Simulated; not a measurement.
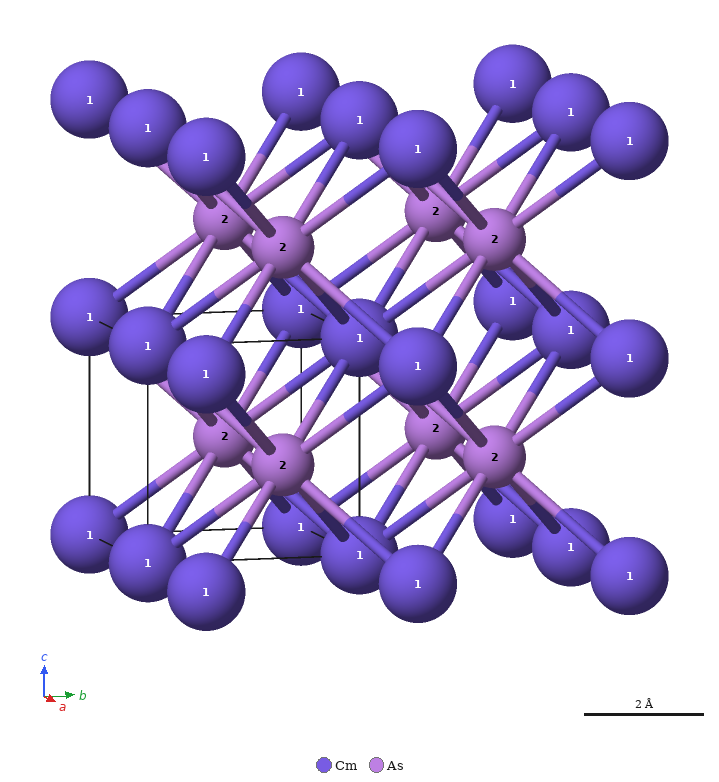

The structure (ball-and-stick view of the cell of the calculation, repeated 2 × 2 × 2, seen slightly off an axis; atoms are numbered from 1 in the order of the input). Near neighbours in the crystal (not all of them lie inside the picture): Cm has 8 As at 3.20 Å; As has 8 Cm at 3.20 Å.

Single-point calculation of CmAs

CmAs (2 atoms in the cell), computed with DFT PBE+U, scalar-relativistic, plane waves, PAW, Ueff = 4 eV on Cm f, spin-polarised.

The structure was built on a prototype by a generator; it need not be a known phase. It belongs to a series of runs on one base structure; here: volume × 1.040. Figures and captions count atoms from 1; the log counts them from 0 in places.

## Log
```
Cm: projections on atomic orbitals take those of the free atom [Xe 4f14 5d10] 5f7 6s2 6p6 6d1 7s2, of charge +0.00 (hamiltonian.pseudopotentials.projection_atoms); the dataset's partial waves leave at most 1.5e-4 of an orbital's norm unspanned inside its sphere
As: projections on atomic orbitals take those of the free atom [Ar] 3d10 4s2 4p3, of charge +0.00 (hamiltonian.pseudopotentials.projection_atoms); the dataset's partial waves leave at most 1.7e-6 of an orbital's norm unspanned inside its sphere
hamiltonian.hubbard.sites[].starting_ns: atoms 0 take their starting occupation matrices from start.occupation_matrices, whose run converged (SHA-256 )
Engine: dft, x86_64-unknown-linux-gnu
Pseudopotentials: kind: paw
Pseudopotential: Cm, paw, valence charge 18, recommended cutoff 420 eV (normal), Cm.paw
Pseudopotential: As, paw, valence charge 15, recommended cutoff 420 eV (normal), As.paw
Functional definition: PBE
  parameter kappa = 0.804
  parameter beta = 0.06672455060314922
  exchange = pbe_x(kappa = kappa, mu = beta*pi^2/3)
  correlation = pbe_c(beta = beta)
Crystal: 2 atoms, lattice volume = 50.494 Å³
Basis set: ecut = 420 eV, 1021 PW (Γ), exchange–correlation on 50×50×50 points (8 copies of the dense FFT grid, shifted against one another)
Bands: 25, of which v1, the nominal top of the filled ones, is band 17 counted from 1 (16 counted from 0)
Symmetry: 48 space group operations
Space group: Pm-3m (ITA 221), of the structure as read, at distance tolerance 3.7e-5 Å
Magnetic group: BNS 221.92 (UNI 1594), of the structure as read, at distance tolerance 3.7e-5 Å
k-points: 35 of 512
Non-local potential: Cm, projectors of the file, l = 0: 3, l = 1: 2, l = 2: 2, l = 3: 3
Non-local potential: As, projectors of the file, l = 0: 2, l = 1: 2, l = 2: 3, l = 3: 1
PAW form: soft (Blöchl's): semilocal exchange-correlation on the pseudo side does not see the compensation charge
PAW one-centre angular grid: Cm, 590 points (default); XC on 64 Gauss nodes
PAW one-centre angular grid: As, 590 points (default); XC on 64 Gauss nodes
Initial density: superposition of atomic densities (chi_scale 0.1, normalization cell, long waves kept (reshape's long-wave potential 0.00 eV rms))
Starting moments: Σ|m| = 7.7 μB on 1 of 2 sites
Initial wavefunctions: pseudopotential atomic-orbital guess
Functional: x = pbe(κ = 0.804, μ = 0.2195149727645171), c = pbe(β = 0.06672455060314922)
SCF iter   1: F=—  HF=-21051.175746 eV  |F-HF|=—  |Δ(HF+E_count)|=         —  Δρ=1.20e-1 (↑1.20e-1 ↓1.07e-1)  dr2=2.49e0  dr2_m=5.70e0  M=7.754 μB ∫|m|=7.768 μB  β_m=1.00  ethr=3.10e-3  ⟨swp⟩=5.8  Hψ=6369  notcnv=0
preconditioner: auto → Kerker (q_TF=auto, 2.542 Å⁻¹)  [metal: Δε(μ)=0.013 eV  Ē_g=12.351 eV  σ=0.050 eV  W_gap=0.14  n_scr=18 (ndim 8)  ℏωp=23.9 eV  f_vac=0.000  D(μ)=1.49/eV (n_scr^D=6)]
spin=Collinear: Kerker preconditioning applied to the charge; magnetization (m = ρ↑ − ρ↓) channel mixes plain (no charge-response kernel on spin).
SCF iter   2: F=—  HF=-21048.736250 eV  |F-HF|=—  |Δ(HF+E_count)|=    2.44e0  Δρ=2.32e-2 (↑2.32e-2 ↓2.00e-2)  dr2=7.38e-1  dr2_m=1.09e-1  M=7.410 μB ∫|m|=7.559 μB  β_m=1.00  ethr=3.10e-3  ⟨swp⟩=2.1  Hψ=3968  notcnv=0  defer=102
SCF iter   3: F=—  HF=-21050.096803 eV  |F-HF|=—  |Δ(HF+E_count)|=    1.36e0  Δρ=8.29e-3 (↑8.29e-3 ↓7.27e-3)  dr2=8.08e-2  dr2_m=4.51e-3  M=7.199 μB ∫|m|=7.462 μB  β_m=1.00  ethr=2.24e-3  ⟨swp⟩=2.0  Hψ=2691  notcnv=0  defer=102
SCF iter   4: F=—  HF=-21050.948393 eV  |F-HF|=—  |Δ(HF+E_count)|=   8.52e-1  Δρ=4.00e-3 (↑4.00e-3 ↓3.43e-3)  dr2=3.43e-2  dr2_m=4.68e-4  M=7.134 μB ∫|m|=7.418 μB  β_m=0.30  ethr=2.45e-4  ⟨swp⟩=2.3  Hψ=3718  notcnv=0  defer=111
SCF iter   5: F=—  HF=-21051.527730 eV  |F-HF|=—  |Δ(HF+E_count)|=   5.79e-1  Δρ=1.68e-3 (↑1.41e-3 ↓1.68e-3)  dr2=2.54e-3  dr2_m=1.23e-4  M=7.154 μB ∫|m|=7.432 μB  β_m=1.00  ethr=1.04e-4  ⟨swp⟩=2.0  Hψ=3293  notcnv=0  defer=111
SCF iter   6: F=—  HF=-21051.763789 eV  |F-HF|=—  |Δ(HF+E_count)|=   2.36e-1  Δρ=1.10e-3 (↑1.10e-3 ↓1.05e-3)  dr2=1.08e-3  dr2_m=1.80e-5  M=7.154 μB ∫|m|=7.432 μB  β_m=1.00  ethr=7.69e-6  ⟨swp⟩=2.5  Hψ=3296  notcnv=0  defer=111
SCF iter   7: F=—  HF=-21051.872585 eV  |F-HF|=—  |Δ(HF+E_count)|=   1.09e-1  Δρ=8.67e-4 (↑8.67e-4 ↓6.21e-4)  dr2=1.04e-3  dr2_m=8.67e-5  M=7.162 μB ∫|m|=7.440 μB  β_m=1.00  ethr=3.27e-6  ⟨swp⟩=2.0  Hψ=3206  notcnv=0  defer=111
Mixer restart at iter 7: flushing history
SCF iter   8: F=—  HF=-21051.926200 eV  |F-HF|=—  |Δ(HF+E_count)|=         —  Δρ=2.26e-4 (↑2.26e-4 ↓1.35e-4)  dr2=2.81e-5  dr2_m=6.95e-6  M=7.159 μB ∫|m|=7.437 μB  β_m=1.00  ethr=3.14e-6  ⟨swp⟩=2.0  Hψ=2996  notcnv=0  defer=111
SCF iter   9: F=—  HF=-21051.951807 eV  |F-HF|=—  |Δ(HF+E_count)|=   2.56e-2  Δρ=1.44e-4 (↑1.22e-4 ↓1.44e-4)  dr2=2.74e-5  dr2_m=1.17e-6  M=7.160 μB ∫|m|=7.437 μB  β_m=0.30  ethr=8.53e-8  ⟨swp⟩=3.0  Hψ=3245  notcnv=0  defer=111
Mixer restart at iter 9: flushing history
spin-set hold released at iteration 9 (site moments contracting): the magnetisation degrees of freedom join the quasi-Newton model from the next iteration; the mixer history was flushed
SCF iter  10: F=—  HF=-21051.964204 eV  |F-HF|=—  |Δ(HF+E_count)|=   1.24e-2  Δρ=1.67e-4 (↑1.08e-4 ↓1.67e-4)  dr2=2.62e-5  dr2_m=2.31e-6  M=7.160 μB ∫|m|=7.437 μB  β_m=0.65  ethr=8.31e-8  ⟨swp⟩=3.0  Hψ=2887  notcnv=0  defer=111
SCF iter  11: F=—  HF=-21051.976528 eV  |F-HF|=—  |Δ(HF+E_count)|=   1.23e-2  Δρ=1.52e-4 (↑1.52e-4 ↓6.32e-5)  dr2=1.56e-5  dr2_m=4.21e-6  M=7.161 μB ∫|m|=7.436 μB  β_m=0.64  ethr=7.93e-8  ⟨swp⟩=3.0  Hψ=3462  notcnv=0  defer=111
SCF iter  12: F=—  HF=-21051.976529 eV  |F-HF|=—  |Δ(HF+E_count)|=   2.49e-7  Δρ=5.62e-5 (↑5.62e-5 ↓3.50e-5)  dr2=2.15e-6  dr2_m=6.48e-7  M=7.161 μB ∫|m|=7.437 μB  β_m=0.82  ethr=4.72e-8  ⟨swp⟩=2.0  Hψ=2726  notcnv=0  defer=111
SCF iter  13: F=—  HF=-21051.976530 eV  |F-HF|=—  |Δ(HF+E_count)|=   1.63e-6  Δρ=1.56e-5 (↑1.56e-5 ↓1.15e-5)  dr2=5.49e-7  dr2_m=1.85e-8  M=7.161 μB ∫|m|=7.437 μB  β_m=0.78  ethr=6.52e-9  ⟨swp⟩=2.0  Hψ=2745  notcnv=0  defer=111
SCF iter  14: F=-21051.976530 eV  HF=-21051.976530 eV  |F-HF|=1.75e-8  |Δ(HF+E_count)|=   2.68e-7  Δρ=4.93e-6 (↑4.83e-6 ↓4.93e-6)  dr2=5.70e-8  dr2_m=1.35e-9  M=7.162 μB ∫|m|=7.437 μB  ethr=3.03e-10  ⟨swp⟩=6.4  Hψ=7624  notcnv=0
SCF 1 converged in 14 iterations: F = -21051.976530 eV  dr2 = 5.70e-8
  greatest PAW one-centre occupation: 0.999 electrons in one spin orbital (limit 2), on the As atom at site 1 (counted from 0), in its partial waves of l = 2
```

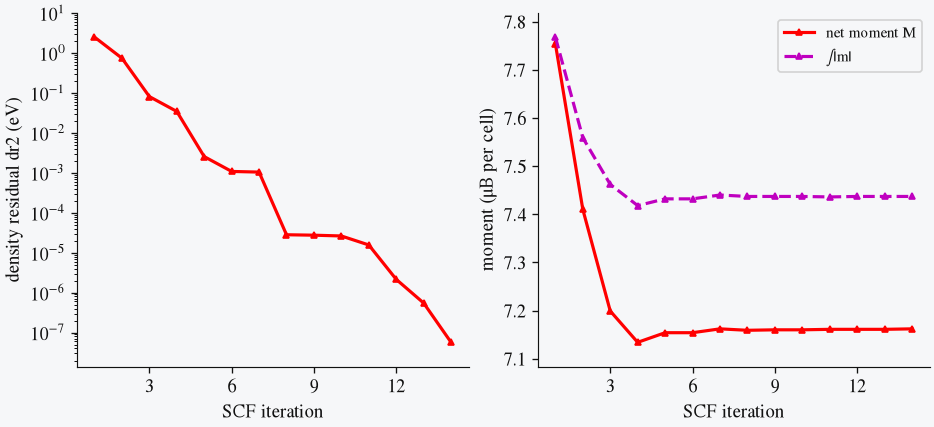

Convergence of the self-consistent field: density residual dr2 and magnetic moment against the SCF iteration. The residual falls at every step. The net moment goes from 7.8 to 7.2 μB per cell.

```
SCF converged after 14 iterations
Magnetization: 7.1616 μB (20.0808 up, 12.9192 down)
Absolute magnetization: 7.4348 μB (∫|ρ↑−ρ↓|, with the PAW one-centre terms)
Spin contamination: 0.0589 ħ² per cell (⟨S²⟩ above its minimum at these occupations)
Per-site moments (μB) at R_I (Å): [(7.003975413813238, 1.3203871137565808), (-0.1300235521068476, 1.3203871137565808)]
Free energy (F): -21051.976530 eV
Harris-Foulkes:  -21051.976530 eV  (|F-HF|=1.75e-8)
Internal energy: -21051.974144 eV  (E = F + TS)
E sigma→0 (E₀):  -21051.975337 eV
Entropy (-TS):   -0.002386 eV (-1.193 meV/atom)
Fermi energy:    13.689633 eV
--- Per-component energies (eV) ---
  E_band       = -190.070061
  E_kinetic    = 458.207508
  E_local      = -3265.954132  (includes V_loc(G=0)·N_el)
  E_nonlocal   = 110.846507
  E_hartree    = 1518.871676
  E_xc         = -255.297090
  E_vxc        = -271.568253  (∫ρ·V_xc dr)
  E_hubbard    = 0.208887  (on-site DFT+U / exact-exchange correction)
  E_vhub       = -13.731969  (the Hubbard potential's part of the band-sum identity)
  E_paw        = -15741.055150  (= ΣΔE_a)
  E_vpaw       = -245.626671  (= ΣTr[D̂ρ^β])
  E_aug_tail   = 0.000011  (compensation charges beyond the density's cutoff)
  E_ewald      = -3877.802362
  E_smearing   = -0.002386  (= −TS)
  E_closure    = 0.000000  (closes the sum)
  Σ components = -21051.976530   (vs F -21051.976530, Δ=0.00e0)
--- Specified on-site occupations, and those of the state reported ---
  electrons in the specified blocks: 7.0756 specified, 7.0749 found
  site 0 (l=f) ↓: largest change of an orbital's occupation 0.0011; electrons 0.0930 specified, 0.0908 found; spectral distance 0.0012
  site 0 (l=f) ↑: largest change of an orbital's occupation 0.0004; electrons 6.9827 specified, 6.9841 found; spectral distance 0.0007
--- Forces (eV/Å), atoms counted from 1 ---
  atom   1  Cm    -0.00000000     0.00000000     0.00000000
  atom   2  As     0.00000000     0.00000000     0.00000000
  max |Σ_I F_I| component: 1.64e-30 eV/Å
--- Stress (GPa, compression-positive) ---
       -2.517817       0.000000       0.000000
        0.000000      -2.517817       0.000000
        0.000000       0.000000      -2.517817
  P = ⅓ Tr σ = -2.5178 GPa (-25.178 kbar)
--- Band table (eV; the first three rows and the last of 70) ---
  k-point 0 ↑: bands = ["-38.6560", "-20.8735", "-20.8735", "-20.8735", "-20.8701", "-20.8701", "-8.3540", "-8.3540", "-8.3540", "2.4331", "8.1528", "8.1528", "8.1528", "8.1709", "8.1709", "8.1709", "8.3114", "12.6684", "12.6684", "14.4323", "14.4323", "14.4323", "15.2174", "17.8601", "17.8601"]
  k-point 1 ↑: bands = ["-38.6544", "-20.8737", "-20.8737", "-20.8735", "-20.8701", "-20.8696", "-8.4257", "-8.3473", "-8.3473", "2.6106", "8.1296", "8.1358", "8.1609", "8.1609", "8.1911", "8.1911", "8.3046", "11.9968", "12.7765", "14.0531", "14.1312", "14.1312", "16.7180", "17.9254", "18.1738"]
  k-point 2 ↑: bands = ["-38.6507", "-20.8741", "-20.8741", "-20.8735", "-20.8700", "-20.8684", "-8.5932", "-8.3311", "-8.3311", "3.0804", "8.0515", "8.0956", "8.1719", "8.1719", "8.2514", "8.2514", "8.2880", "10.3989", "13.0581", "13.5259", "13.5259", "15.2053", "18.0898", "18.3444", "18.8945"]
  k-point 34 ↓: bands = ["-34.7620", "-20.8944", "-20.8944", "-20.8944", "-20.8839", "-20.8839", "-5.8867", "-5.8867", "-5.8867", "4.7692", "10.0135", "10.0135", "10.0135", "16.0693", "16.0693", "16.0693", "16.2270", "16.3360", "16.3360", "16.3360", "19.3825", "19.3825", "19.3825", "22.0043", "22.0043"]
Occupation matrices written to [file]
--- Löwdin populations: 2 sites ---
  site symbol       q [e]    m [muB]
     0     Cm     17.6764     7.3428
     1     As     15.2796    -0.1881
  spilling = 0.001336 (of n_electrons = 33.000000)
--- Occupation matrices: 1 shell (run DFT+U table (all-electron-ortho-atomic); ε = 1.83e-3) ---
  Cm0 f_5F: site group Oh (m-3m)
  Cm0 f_5F up     Tr n = 6.9841  λ = 0.996 0.996 0.996 0.997 0.999 0.999 0.999  [4× z3 0.25 (T1u 0.75) T1u(0.75) | 3× z(x2-y2) 0.33 (T2u 1.00) T2u(1.00)]
  Cm0 f_5F dn     Tr n = 0.0908  λ = 0.007 0.007 0.007 0.009 0.009 0.009 0.042  [6× z3 0.17 (T1u 0.50) T1u(0.50) | xyz 1.00 (A2u 1.00) A2u(1.00)]
  specified occupation → Cm0 f_5F up: matrix, ‖Δ‖_F = 0.0007, Tr Δ = -0.0015, displaced = 0.0007, d_λ = 0.0007; orbital distance = 0.0000
  specified occupation → Cm0 f_5F dn: matrix, ‖Δ‖_F = 0.0012, Tr Δ = +0.0022, displaced = 0.0011, d_λ = 0.0012; orbital distance = 0.0000
  Tr n, λ and their labels are of the run-group-symmetrised matrices; stabiliser: 48 of 96 elements of G0×{1,Θ} (closed), max defect 4.1e-15 at τ = 3.9e-4
```

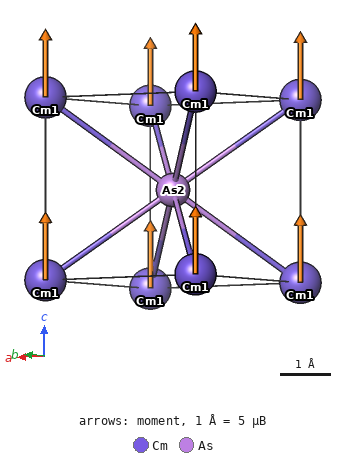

Magnetic moments of the sites as orange arrows (ball-and-stick view of the cell of the calculation, seen at an oblique angle; atoms are numbered from 1 in the order of the input); small moments hardly show. The run is collinear, so the axis drawn is arbitrary. Site moments: Cm1 (7.00 μB); As2 (−0.13 μB). They are counted near the atoms and needn't add up to the moment of the cell.

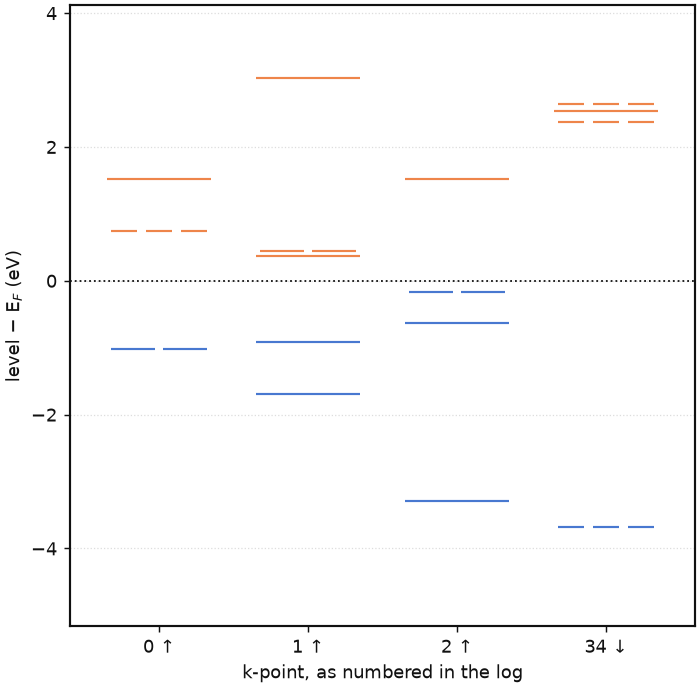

Kohn–Sham levels near the Fermi level (dotted) at the few k-points that the log prints; levels within 0.02 eV of each other stand side by side. The system is metallic on the full mesh.

This output came from the following input.

## The input
```yaml
crystal:
  lattice:
    - [3.6961253603, 0.0, 0.0]
    - [0.0, 3.6961253603, 0.0]
    - [0.0, 0.0, 3.6961253603]
  atoms:
    - { symbol: Cm, position: [0.0, 0.0, 0.0], spin: 7.7 }
    - { symbol: As, position: [0.5, 0.5, 0.5] }
basis:
  ecutwfc: 420
  ecutrho_ratio: 4
kpoints:
  mp_grid: { grid: [8, 8, 8] }
hamiltonian:
  xc: pbe
  hubbard:
    sites:
      - { species: Cm, l: f, u_eff: 4.0, starting_ns: start.occupation_matrices }
    ns_hold: { iters: 6 }
scf:
  occupations: { method: gaussian, width: 0.05 }
  lower_state_search: "off"
output:
  forces: true
  stress: true
  eigenvalues: true
  populations: true
  hubbard: { sites: [{ species: Cm, l: f }] }
magnetization:
  spin_polarized: true
```

## Key numbers

```json
{"quantity": "outcome", "value": "converged"}
{"quantity": "space group (tolerance 0.01 Å)", "value": "Pm-3m (221)"}
{"quantity": "electrons treated", "value": "33"}
{"quantity": "free energy", "value": "−21051.9765 eV"}
{"quantity": "Fermi energy", "value": "13.690 eV"}
{"quantity": "gap on the k-point mesh", "value": "none (metallic)"}
{"quantity": "net moment of the cell", "value": "7.16 μB"}
{"quantity": "integrated absolute moment", "value": "7.43 μB"}
{"quantity": "pressure", "value": "−2.52 GPa"}
{"quantity": "largest force (length of the vector)", "value": "under 0.001 eV/Å"}
{"quantity": "hardware", "value": "2 threads of an x86-64 CPU, shared host"}
{"quantity": "wall time", "value": "13 s (CPU time 22 s)"}
{"quantity": "peak memory", "value": "0.45 GiB"}
```

## Remarks

The electronic state found may not be the lowest one. DFT+U on an f shell has many self-consistent states, and spin–orbit coupling is left out here.
